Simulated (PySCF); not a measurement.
```xyz
4
charge 0, multiplicity 1
H     0.2471    0.5662    1.1032
As    0.0264   -0.4394    2.2244
H     0.9231   -1.4679    1.5507
H    -1.2157   -1.0006    1.5478
```

Work out the structure from the coordinates.

The molecule is AsH3. The point group is C3v. Coordination: 1 As trigonal pyramidal.

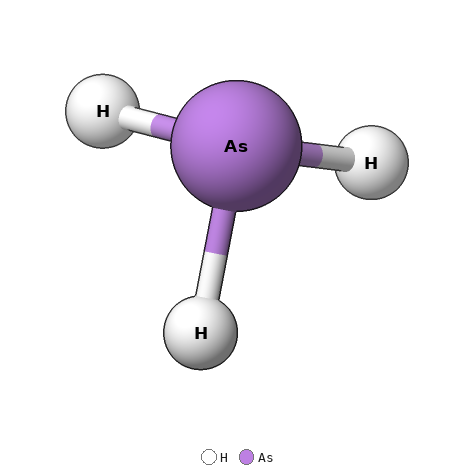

(Drawn from a calculation with PySCF.)

Timing: a run of the MP2/def2-QZVPP calculation behind this (4 atoms in its input) took 1.3 s of wall time on 4 threads of Arm Neoverse V1. The host was shared with other jobs, which can slow a run.
